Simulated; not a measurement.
## Geometry relaxation, with input and output: CmP$_{2}$ (part 1 of 2)

System: CmP$_{2}$ (P-3m1, 3 atoms in the cell).
Method: DFT PBEsol, scalar-relativistic, plane waves, PAW, spin-polarised.

The structure was built on a prototype by a generator; it need not be a known phase. Figures and captions count atoms from 1; the log counts them from 0 in places.

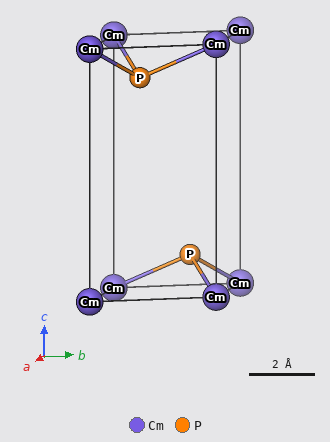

*The input geometry (ball-and-stick view of the cell of the calculation, seen slightly off an axis).*

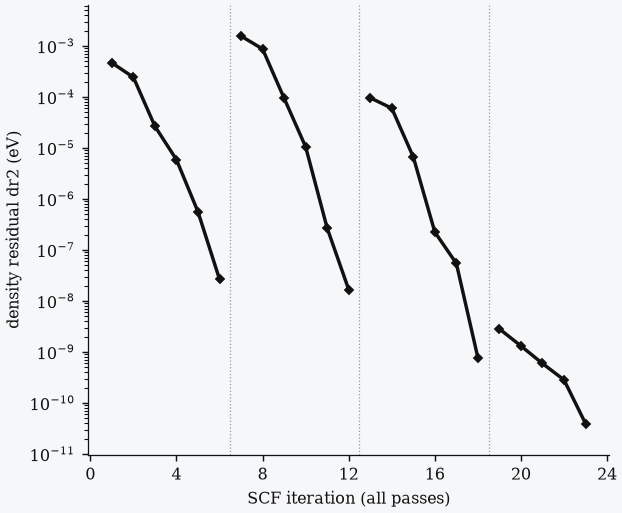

*Convergence of the self-consistent field: density residual dr2 against the SCF iteration. The dotted lines part the SCF passes of the relaxation: geometry steps, rejected trials and re-solves on a re-selected basis.*

The passes take 6, 6, 6 and 5 iterations.

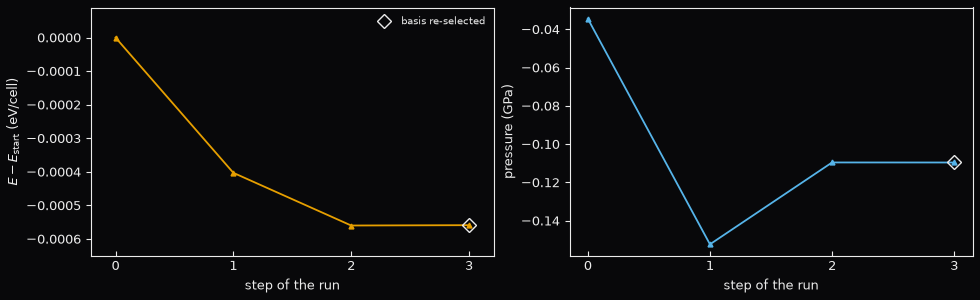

*Progress of the relaxation, step by step (the first geometry is step 0 here and step 1 in the log).*

The energy falls by 0.6 meV per cell of the calculation in 2 geometry steps. Largest force component: 0.026 eV/Å at the start, 0.0061 eV/Å at the end. Pressure: −0.03 GPa at the start and −0.11 GPa at the end. The largest moves relative to the cell, 0.012 Å, are those of P2 and P3. Cm stays in place. The space group stays P-3m1 (No. 164). A last SCF at the same geometry on a re-selected plane-wave basis shifts the energy by +0.0 meV per cell of the calculation. (Atoms are counted from 1 in the order of the input.)

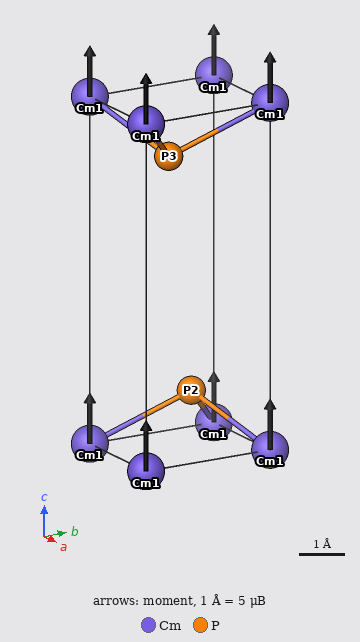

*Magnetic moments of the sites as black arrows (ball-and-stick view of the cell of the calculation, seen slightly off an axis; atoms are numbered from 1 in the order of the input); small moments hardly show. The run is collinear, so the axis drawn is arbitrary.*

Site moments: Cm1 (5.92 μB); P2, P3 (−0.29 μB). They are counted near the atoms and needn't add up to the moment of the cell.

The input that produced these results follows, with the program's output.

### The input
```yaml
crystal:
  lattice:
    - [4.1928870516, -1.0e-10, 0.0]
    - [-2.0964435257, 3.631146702, 0.0]
    - [0.0, 0.0, 7.9375054383]
  atoms:
    - { symbol: Cm, position: [0.0, 0.0, 0.0], spin: 6.54 }
    - { symbol: P, position: [0.3333333333, 0.6666666667, 0.1379114086] }
    - { symbol: P, position: [0.6666666667, 0.3333333333, 0.8620885914] }
basis:
  ecutwfc: 420
  ecutrho_ratio: 4
kpoints:
  mp_grid: { grid: [8, 8, 4] }
hamiltonian:
  xc: pbesol
scf:
  occupations: { method: gaussian, width: 0.05 }
  lower_state_search: "off"
output:
  forces: true
  stress: true
  eigenvalues: true
  populations: true
magnetization:
  spin_polarized: true
relax:
  f_tol: 0.01
  max_steps: 40
  cell: { stress_tol: 0.1, fix: [volume] }
checkpoint:
  read: start.run
  write: ck
  compress: false
  write_wavefunctions: false
  write_every: 100000
```

Run as:
```bash
dft run input.yaml --threads 4 --pin off --max-ram 4096MiB --backend cpu --events-out ev --progress --plain --runs-dir out
```

### Output
```
Warning: checkpoint.read: spin seed differs: saved dd6772818cb5…, current 64f6cf2079fe…; the loaded state replaces the seed-built initial guess (but the starting_ns of a DFT+U solve that opens without the state's occupation matrices), so the run may converge into the producing seed's basin, or, where the symmetry group that follows from this deck's starting moments and starting_ns does not hold the saved magnetisation, lose that magnetisation at its first build. Where atoms have moved since the state was saved, this difference can also decide whether moments are moved with them. A self-consistent run of this deck without the state starts from its starting moments and, under a DFT+U term, its starting_ns
Cm: projections on atomic orbitals take those of the free atom [Xe 4f14 5d10] 5f7 6s2 6p6 6d1 7s2, of charge +0.00 (hamiltonian.pseudopotentials.projection_atoms); the dataset's partial waves leave at most 1.5e-4 of an orbital's norm unspanned inside its sphere
Engine: dft, aarch64-unknown-linux-gnu
Pseudopotentials: kind: paw
Pseudopotential: Cm, paw, valence charge 18, recommended cutoff 420 eV (normal), Cm.paw
Pseudopotential: P, paw, valence charge 5, recommended cutoff 420 eV (normal), P.paw
Functional definition: PBEsol
  exchange = pbesol_x
  correlation = pbesol_c
Crystal: 3 atoms, lattice volume = 120.848 Å³
Basis set: ecut = 420 eV, 2301 PW (Γ), exchange–correlation on 60×60×108 points (8 copies of the dense FFT grid, shifted against one another)
Bands: 22, of which v1, the nominal top of the filled ones, is band 14 counted from 1 (13 counted from 0)
Symmetry: 12 space group operations
Space group: P-3m1 (ITA 164), of the structure as read, at distance tolerance 4.9e-5 Å
Magnetic group: BNS 164.85 (UNI 1315), of the structure as read, at distance tolerance 4.9e-5 Å
k-points: 35 of 256
Non-local potential: Cm, projectors of the file, l = 0: 3, l = 1: 2, l = 2: 2, l = 3: 3
Non-local potential: P, projectors of the file, l = 0: 2, l = 1: 2, l = 2: 2
PAW form: soft (Blöchl's): semilocal exchange-correlation on the pseudo side does not see the compensation charge
PAW frozen core: Cm, regenerated for the run's functional, and the local potential with it (the file was generated under x = pbe(κ = 0.804, μ = 0.2195149727645171), c = pbe(β = 0.06672455060314922))
PAW frozen core: P, regenerated for the run's functional, and the local potential with it (the file was generated under x = pbe(κ = 0.804, μ = 0.2195149727645171), c = pbe(β = 0.06672455060314922))
PAW one-centre angular grid: Cm, 590 points (default); XC on 64 Gauss nodes
PAW one-centre angular grid: P, 110 points (default); XC on 64 Gauss nodes
Initial density: read from a saved state, or passed on in memory by an earlier SCF of this step, an earlier step, the calling program or the single point that the run made first
Starting moments: Σ|m| = 6.54 μB on 1 of 3 sites; this step starts from the density that it was given
Initial wavefunctions: pseudopotential atomic-orbital guess
Functional: x = pbesol(κ = 0.804, μ = 0.12345679012345678), c = pbesol(β = 0.046)
iter 1 solved again at ethr=2.14e-6 eV; its pass at ethr=3.10e-3 eV (dr2=5.99e-4 eV) is discarded
SCF iter   1: F=—  HF=-17473.391660 eV  |F-HF|=—  |Δ(HF+E_count)|=         —  Δρ=1.16e-3 (↑8.80e-4 ↓1.16e-3)  dr2=4.66e-4  dr2_m=1.07e-3  M=5.401 μB ∫|m|=6.956 μB  β_m=0.30  ethr=2.14e-6  ⟨swp⟩=3.6  Hψ=12955  notcnv=0
preconditioner: auto → LDOS  [metal: Δε(μ)=0.019 eV  Ē_g=9.526 eV  σ=0.050 eV  W_gap=0.21  n_scr=22 (ndim 8)  ℏωp=17.2 eV  f_vac=0.332  D(μ)=3.27/eV (n_scr^D=22)]
spin=Collinear: LDOS preconditioning applied to the charge; magnetization (m = ρ↑ − ρ↓) channel mixes plain (no charge-response kernel on spin).
SCF iter   2: F=—  HF=-17473.391882 eV  |F-HF|=—  |Δ(HF+E_count)|=   2.22e-4  Δρ=8.45e-4 (↑6.16e-4 ↓8.45e-4)  dr2=2.43e-4  dr2_m=5.59e-4  M=5.398 μB ∫|m|=6.958 μB  β_m=0.65  ethr=1.66e-6  ⟨swp⟩=1.0  Hψ=1540  notcnv=0
SCF iter   3: F=—  HF=-17473.392209 eV  |F-HF|=—  |Δ(HF+E_count)|=   3.27e-4  Δρ=1.23e-4 (↑8.06e-5 ↓1.23e-4)  dr2=2.66e-5  dr2_m=7.57e-6  M=5.387 μB ∫|m|=6.967 μB  β_m=0.75  ethr=8.68e-7  ⟨swp⟩=2.4  Hψ=2258  notcnv=0
SCF iter   4: F=—  HF=-17473.392219 eV  |F-HF|=—  |Δ(HF+E_count)|=   1.04e-5  Δρ=3.37e-5 (↑3.37e-5 ↓1.81e-5)  dr2=5.88e-6  dr2_m=2.65e-7  M=5.384 μB ∫|m|=6.969 μB  β_m=0.74  ethr=9.50e-8  ⟨swp⟩=2.1  Hψ=2209  notcnv=0
SCF iter   5: F=—  HF=-17473.392219 eV  |F-HF|=—  |Δ(HF+E_count)|=   2.21e-7  Δρ=2.05e-5 (↑2.05e-5 ↓7.34e-6)  dr2=5.59e-7  dr2_m=1.60e-7  M=5.384 μB ∫|m|=6.970 μB  β_m=0.80  ethr=2.10e-8  ⟨swp⟩=2.0  Hψ=1949  notcnv=0
SCF iter   6: F=-17473.392219 eV  HF=-17473.392219 eV  |F-HF|=1.98e-8  |Δ(HF+E_count)|=   1.26e-8  Δρ=3.25e-6 (↑3.25e-6 ↓2.32e-6)  dr2=2.66e-8  dr2_m=2.00e-9  M=5.384 μB ∫|m|=6.970 μB  ethr=3.57e-10  ⟨swp⟩=4.3  Hψ=7523  notcnv=0
SCF 1 converged in 6 iterations: F = -17473.392219 eV  dr2 = 2.66e-8
  greatest PAW one-centre occupation: 0.995 electrons in one spin orbital (limit 2), on the Cm atom at site 0 (counted from 0), in its partial waves of l = 0
relax step   1: F+E_penalty+E_count = -17473.39221919 eV  Δ(F+E_penalty+E_count) = +0.000e0 eV  max|allowed force component| = 2.580e-2 eV/Å  Δτ_max = 0.0000 Å  P = -0.035 GPa  Ω = 120.848 Å³  fix = [volume]  reactions: volume -0.035 GPa  (6 SCF iters, dr2 threshold 1.00e-7 eV, accepted)
Initial density: handed on by an earlier stage of this run
Initial wavefunctions: those handed on with the density
iter 1 solved again at ethr=5.70e-6 eV; its pass at ethr=3.10e-3 eV (dr2=1.60e-3 eV) is discarded
SCF iter   1: F=—  HF=-17473.392749 eV  |F-HF|=—  |Δ(HF+E_count)|=         —  Δρ=7.32e-4 (↑3.08e-4 ↓7.32e-4)  dr2=1.56e-3  dr2_m=1.70e-4  M=5.394 μB ∫|m|=6.983 μB  β_m=0.30  ethr=5.70e-6  ⟨swp⟩=2.1  Hψ=9033  notcnv=0
preconditioner: auto → LDOS  [metal: Δε(μ)=0.005 eV  Ē_g=9.516 eV  σ=0.050 eV  W_gap=0.06  n_scr=22 (ndim 8)  ℏωp=17.2 eV  f_vac=0.331  D(μ)=3.75/eV (n_scr^D=34)]
spin=Collinear: LDOS preconditioning applied to the charge; magnetization (m = ρ↑ − ρ↓) channel mixes plain (no charge-response kernel on spin).
SCF iter   2: F=—  HF=-17473.392686 eV  |F-HF|=—  |Δ(HF+E_count)|=   6.25e-5  Δρ=5.57e-4 (↑2.29e-4 ↓5.57e-4)  dr2=8.72e-4  dr2_m=9.38e-5  M=5.394 μB ∫|m|=6.984 μB  β_m=0.65  ethr=5.58e-6  ⟨swp⟩=1.4  Hψ=1581  notcnv=0
SCF iter   3: F=—  HF=-17473.392635 eV  |F-HF|=—  |Δ(HF+E_count)|=   5.19e-5  Δρ=1.30e-4 (↑6.57e-5 ↓1.30e-4)  dr2=9.44e-5  dr2_m=2.03e-6  M=5.394 μB ∫|m|=6.987 μB  β_m=0.63  ethr=3.11e-6  ⟨swp⟩=1.9  Hψ=1971  notcnv=0
SCF iter   4: F=—  HF=-17473.392621 eV  |F-HF|=—  |Δ(HF+E_count)|=   1.38e-5  Δρ=5.36e-5 (↑5.36e-5 ↓3.00e-5)  dr2=1.05e-5  dr2_m=4.70e-7  M=5.394 μB ∫|m|=6.987 μB  β_m=0.77  ethr=3.37e-7  ⟨swp⟩=2.0  Hψ=2010  notcnv=0
SCF iter   5: F=—  HF=-17473.392622 eV  |F-HF|=—  |Δ(HF+E_count)|=   1.48e-6  Δρ=1.06e-5 (↑1.00e-5 ↓1.06e-5)  dr2=2.68e-7  dr2_m=3.29e-8  M=5.394 μB ∫|m|=6.987 μB  β_m=0.76  ethr=3.74e-8  ⟨swp⟩=2.1  Hψ=2322  notcnv=0
SCF iter   6: F=-17473.392622 eV  HF=-17473.392622 eV  |F-HF|=8.88e-9  |Δ(HF+E_count)|=   1.43e-9  Δρ=3.49e-6 (↑3.49e-6 ↓1.81e-6)  dr2=1.67e-8  dr2_m=3.91e-9  M=5.394 μB ∫|m|=6.987 μB  ethr=1.49e-10  ⟨swp⟩=7.1  Hψ=7557  notcnv=0
SCF 2 converged in 6 iterations: F = -17473.392622 eV  dr2 = 1.67e-8
relax step   2: F+E_penalty+E_count = -17473.39262220 eV  Δ(F+E_penalty+E_count) = -4.030e-4 eV  max|allowed force component| = 1.007e-2 eV/Å  Δτ_max = 0.0121 Å  P = -0.152 GPa  Ω = 120.848 Å³  fix = [volume]  reactions: volume -0.152 GPa  (6 SCF iters, dr2 threshold 4.16e-8 eV, accepted)
iter 1 solved again at ethr=3.48e-7 eV; its pass at ethr=3.10e-3 eV (dr2=9.74e-5 eV) is discarded
```

A run of the PBEsol fixed-volume relaxation behind this (3 atoms in its input) took 13 s (wall time) on 4 threads (processor not recorded). The program was a development build.
